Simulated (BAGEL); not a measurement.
**A workflow on C2H6BN− (SMILES [BH2-]/C=N/C)**

We compute the energy (UHF/cc-pVDZ), then a single-point energy (UHF/cc-pV(D+d)Z), then the energy (UHF/cc-pVTZ), then the energy (UHF/cc-pV(T+d)Z) of C2H6BN−. 

The results are computed with BAGEL 1.2.2.

1 further run of the same task is left out (set aside as unsound or not needed).

**1. The molecule**

The species is C2H6BN− (10 atoms), meant as a doublet with charge -1. SMILES: `[BH2-]/C=N/C`. Geometry: relaxed at GFN2-xTB.

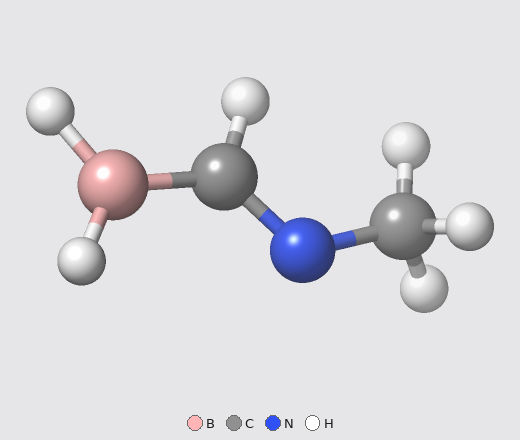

Viewed from a chosen angle; boron pink, carbon grey, nitrogen blue, hydrogen white.

**2. A single-point energy at UHF/cc-pVDZ (density fitting with tzvpp-jkfit, property dipole) (run 1)**

File input.json:

```json
{ "bagel" : [

{
  "title" : "molecule",
  "basis" : "cc-pvdz.json",
  "df_basis" : "tzvpp-jkfit",
  "angstrom" : true,
  "geometry" : [
    { "atom" : "B", "xyz" : [      -1.110940,       1.441700,      -1.010710 ] },
    { "atom" : "C", "xyz" : [      -0.133440,       0.497140,      -0.400790 ] },
    { "atom" : "N", "xyz" : [      -0.393290,      -0.464890,       0.484350 ] },
    { "atom" : "C", "xyz" : [       0.693430,      -1.257720,       0.939720 ] },
    { "atom" : "H", "xyz" : [      -0.724540,       2.264310,      -1.802040 ] },
    { "atom" : "H", "xyz" : [      -2.278480,       1.434020,      -0.759770 ] },
    { "atom" : "H", "xyz" : [       0.944310,       0.589060,      -0.706910 ] },
    { "atom" : "H", "xyz" : [       0.516500,      -2.329220,       0.724970 ] },
    { "atom" : "H", "xyz" : [       0.804860,      -1.180600,       2.038650 ] },
    { "atom" : "H", "xyz" : [       1.681590,      -0.993810,       0.492530 ] }
  ]
},

{
  "title" : "uhf",
  "charge" : -1,
  "nopen" : 1
},

{
  "title" : "print",
  "file" : "orbitals.molden",
  "orbitals" : true
}

]}
```

The basis set cc-pVDZ is read from a file made from the Basis Set Exchange's data (not shown).

Launch:

```bash
$ BAGEL_NUM_THREADS=1 BAGEL input.json > input.out
```

The log of the run:

```text
* using 1 threads per process

  ===============================================================
  ===============================================================

  *** Geometry ***

  { "atom" : "B", "xyz" : [     -2.099372,      2.724418,     -1.909965 ] },
  { "atom" : "C", "xyz" : [     -0.252165,      0.939458,     -0.757383 ] },
  { "atom" : "N", "xyz" : [     -0.743210,     -0.878515,      0.915289 ] },
  { "atom" : "C", "xyz" : [      1.310393,     -2.376746,      1.775813 ] },
  { "atom" : "H", "xyz" : [     -1.369182,      4.278926,     -3.405362 ] },
  { "atom" : "H", "xyz" : [     -4.305703,      2.709905,     -1.435757 ] },
  { "atom" : "H", "xyz" : [      1.784487,      1.113162,     -1.335866 ] },
  { "atom" : "H", "xyz" : [      0.976044,     -4.401588,      1.369995 ] },
  { "atom" : "H", "xyz" : [      1.520965,     -2.231011,      3.852490 ] },
  { "atom" : "H", "xyz" : [      3.177745,     -1.878029,      0.930747 ] },

  Number of auxiliary basis functions:      410

  Since a DF basis is specified, we compute 2- and 3-index integrals:
    o Being stored without compression. Storage requirement is 0.024 GB

  Number of basis functions:       86
  Number of electrons      :       30

    * METHOD: MOLECULE                             0.17

  *** Open-shell HF ***

  === Nuclear Repulsion ===
   102.1864581488

      * DIIS with orbital gradients will be used.

  === UHF iteration (cc-pvdz.json) ===
      0       -158.08020445          0.03393748           0.08
      1       -158.24923340          0.01919049           0.08
      2       -158.28454463          0.01120269           0.08
      3       -158.30507800          0.00177787           0.08
      4       -158.30676370          0.00076075           0.08
      5       -158.30765323          0.00052716           0.08
[... 14 lines of this table left out ...]
     20       -158.30930826          0.00000001           0.08
     21       -158.30930826          0.00000001           0.08
    * SCF iteration converged.

    * S^2 (UHF) is 0.8592

    * Permanent dipole moment:
           (   -1.532407,     1.596487,    -1.055759) a.u.

    * METHOD: UHF                                  2.00

    * METHOD: PRINT                                0.01

  ===============================================================
```

Wall time 2.4 s (1 thread of Intel Xeon Platinum 8488C (Sapphire Rapids), shared host); peak memory 0.1 GiB.

**3. The energy at UHF/cc-pV(D+d)Z (density fitting with tzvpp-jkfit, property dipole) (run 2)**

File input.json:

```json
{ "bagel": [

{
  "title": "molecule",
  "basis": "cc-pv_d+d_z.json",
  "df_basis": "tzvpp-jkfit",
  "angstrom": true,
  "geometry": [
    { "atom": "B", "xyz": [      -1.110940,       1.441700,      -1.010710 ] },
    { "atom": "C", "xyz": [      -0.133440,       0.497140,      -0.400790 ] },
    { "atom": "N", "xyz": [      -0.393290,      -0.464890,       0.484350 ] },
    { "atom": "C", "xyz": [       0.693430,      -1.257720,       0.939720 ] },
    { "atom": "H", "xyz": [      -0.724540,       2.264310,      -1.802040 ] },
    { "atom": "H", "xyz": [      -2.278480,       1.434020,      -0.759770 ] },
    { "atom": "H", "xyz": [       0.944310,       0.589060,      -0.706910 ] },
    { "atom": "H", "xyz": [       0.516500,      -2.329220,       0.724970 ] },
    { "atom": "H", "xyz": [       0.804860,      -1.180600,       2.038650 ] },
    { "atom": "H", "xyz": [       1.681590,      -0.993810,       0.492530 ] }
  ]
},

{
  "title": "uhf",
  "charge": -1,
  "nopen": 1
},

{
  "title": "print",
  "file": "orbitals.molden",
  "orbitals": true
}

]}
```

The basis set cc-pV(D+d)Z is read from a file made from the Basis Set Exchange's data (not shown).

Launch:

```bash
$ BAGEL_NUM_THREADS=1 BAGEL input.json > input.out
```

The log of the run:

```text
* using 1 threads per process

  ===============================================================
  ===============================================================

  *** Geometry ***

  { "atom" : "B", "xyz" : [     -2.099372,      2.724418,     -1.909965 ] },
  { "atom" : "C", "xyz" : [     -0.252165,      0.939458,     -0.757383 ] },
  { "atom" : "N", "xyz" : [     -0.743210,     -0.878515,      0.915289 ] },
  { "atom" : "C", "xyz" : [      1.310393,     -2.376746,      1.775813 ] },
  { "atom" : "H", "xyz" : [     -1.369182,      4.278926,     -3.405362 ] },
  { "atom" : "H", "xyz" : [     -4.305703,      2.709905,     -1.435757 ] },
  { "atom" : "H", "xyz" : [      1.784487,      1.113162,     -1.335866 ] },
  { "atom" : "H", "xyz" : [      0.976044,     -4.401588,      1.369995 ] },
  { "atom" : "H", "xyz" : [      1.520965,     -2.231011,      3.852490 ] },
  { "atom" : "H", "xyz" : [      3.177745,     -1.878029,      0.930747 ] },

  Number of auxiliary basis functions:      410

  Since a DF basis is specified, we compute 2- and 3-index integrals:
    o Being stored without compression. Storage requirement is 0.024 GB

  Number of basis functions:       86
  Number of electrons      :       30

    * METHOD: MOLECULE                             0.17

  *** Open-shell HF ***

  === Nuclear Repulsion ===
   102.1864581488

      * DIIS with orbital gradients will be used.

  === UHF iteration (cc-pv_d+d_z.json) ===
      0       -158.08020445          0.03393748           0.08
      1       -158.24923340          0.01919049           0.09
      2       -158.28454463          0.01120269           0.10
      3       -158.30507800          0.00177787           0.08
      4       -158.30676370          0.00076075           0.08
      5       -158.30765323          0.00052716           0.08
[... 14 lines of this table left out ...]
     20       -158.30930826          0.00000001           0.08
     21       -158.30930826          0.00000001           0.09
    * SCF iteration converged.

    * S^2 (UHF) is 0.8592

    * Permanent dipole moment:
           (   -1.532407,     1.596487,    -1.055759) a.u.

    * METHOD: UHF                                  1.98

    * METHOD: PRINT                                0.01

  ===============================================================
```

Wall time 2.4 s (1 thread of Intel Xeon Platinum 8488C (Sapphire Rapids), shared host); peak memory 0.1 GiB.

Run 3 isn't shown in full; the table further down has it.

**4. The energy at UHF/cc-pV(T+d)Z (density fitting with tzvpp-jkfit, property dipole) (run 4)**

File input.json:

```json
{ "bagel" : [

{
  "title" : "molecule",
  "basis" : "cc-pv_t+d_z.json",
  "df_basis" : "tzvpp-jkfit",
  "angstrom" : "true",
  "geometry" : [
    { "atom" : "B", "xyz" : [   -1.110940,    1.441700,   -1.010710 ] },
    { "atom" : "C", "xyz" : [   -0.133440,    0.497140,   -0.400790 ] },
    { "atom" : "N", "xyz" : [   -0.393290,   -0.464890,    0.484350 ] },
    { "atom" : "C", "xyz" : [    0.693430,   -1.257720,    0.939720 ] },
    { "atom" : "H", "xyz" : [   -0.724540,    2.264310,   -1.802040 ] },
    { "atom" : "H", "xyz" : [   -2.278480,    1.434020,   -0.759770 ] },
    { "atom" : "H", "xyz" : [    0.944310,    0.589060,   -0.706910 ] },
    { "atom" : "H", "xyz" : [    0.516500,   -2.329220,    0.724970 ] },
    { "atom" : "H", "xyz" : [    0.804860,   -1.180600,    2.038650 ] },
    { "atom" : "H", "xyz" : [    1.681590,   -0.993810,    0.492530 ] }
  ]
},
{ "title" : "uhf", "charge" : -1, "nopen" : 1 },
{ "title" : "print", "file" : "orbitals.molden", "orbitals" : "true" }

]}
```

The basis set cc-pV(T+d)Z is read from a file made from the Basis Set Exchange's data (not shown).

Launch:

```bash
$ BAGEL_NUM_THREADS=1 BAGEL input.json > input.out
```

The log of the run:

```text
* using 1 threads per process

  ===============================================================
  ===============================================================

  *** Geometry ***

  { "atom" : "B", "xyz" : [     -2.099372,      2.724418,     -1.909965 ] },
  { "atom" : "C", "xyz" : [     -0.252165,      0.939458,     -0.757383 ] },
  { "atom" : "N", "xyz" : [     -0.743210,     -0.878515,      0.915289 ] },
  { "atom" : "C", "xyz" : [      1.310393,     -2.376746,      1.775813 ] },
  { "atom" : "H", "xyz" : [     -1.369182,      4.278926,     -3.405362 ] },
  { "atom" : "H", "xyz" : [     -4.305703,      2.709905,     -1.435757 ] },
  { "atom" : "H", "xyz" : [      1.784487,      1.113162,     -1.335866 ] },
  { "atom" : "H", "xyz" : [      0.976044,     -4.401588,      1.369995 ] },
  { "atom" : "H", "xyz" : [      1.520965,     -2.231011,      3.852490 ] },
  { "atom" : "H", "xyz" : [      3.177745,     -1.878029,      0.930747 ] },

  Number of auxiliary basis functions:      410

  Since a DF basis is specified, we compute 2- and 3-index integrals:
    o Being stored without compression. Storage requirement is 0.137 GB

  Number of basis functions:      204
  Number of electrons      :       30

    * METHOD: MOLECULE                             0.40

  *** Open-shell HF ***

  === Nuclear Repulsion ===
   102.1864581488

      * DIIS with orbital gradients will be used.

  === UHF iteration (cc-pv_t+d_z.json) ===
      0       -158.12828616          0.02664814           0.28
      1       -158.28919719          0.01506259           0.30
      2       -158.32692760          0.00956326           0.30
      3       -158.35320726          0.00136182           0.30
      4       -158.35501010          0.00060644           0.30
      5       -158.35592913          0.00037492           0.30
[... 16 lines of this table left out ...]
     22       -158.35768953          0.00000001           0.30
     23       -158.35768953          0.00000001           0.30
    * SCF iteration converged.

    * S^2 (UHF) is 0.8563

    * Permanent dipole moment:
           (   -1.517275,     1.551120,    -1.019649) a.u.

    * METHOD: UHF                                  7.60

    * METHOD: PRINT                                0.08

  ===============================================================
```

It took 8.4 s on 1 thread of Intel Xeon Platinum 8488C (Sapphire Rapids), shared host; peak memory 0.25 GiB.

**5. All runs side by side**

```
run                                                                level  energy (Eh)   ⟨S²⟩  wall time
  1      UHF/cc-pVDZ (density fitting with tzvpp-jkfit, property dipole)  -158.309308  0.859      2.4 s
  2  UHF/cc-pV(D+d)Z (density fitting with tzvpp-jkfit, property dipole)  -158.309308  0.859      2.4 s
  3      UHF/cc-pVTZ (density fitting with tzvpp-jkfit, property dipole)  -158.357690  0.856      8.4 s
  4  UHF/cc-pV(T+d)Z (density fitting with tzvpp-jkfit, property dipole)  -158.357690  0.856      8.4 s
```

**6. What came out**

| quantity | value |
| --- | --- |
| run 4, UHF/cc-pV(T+d)Z: total energy | -158.35769 Eh |
| run 4, UHF/cc-pV(T+d)Z: ⟨S²⟩ | 0.856 |

Spin contamination of the reference: run 1 ⟨S²⟩ = 0.86, run 2 ⟨S²⟩ = 0.86, run 3 ⟨S²⟩ = 0.86, run 4 ⟨S²⟩ = 0.86. All runs together took 22 s, the longest 8.4 s.
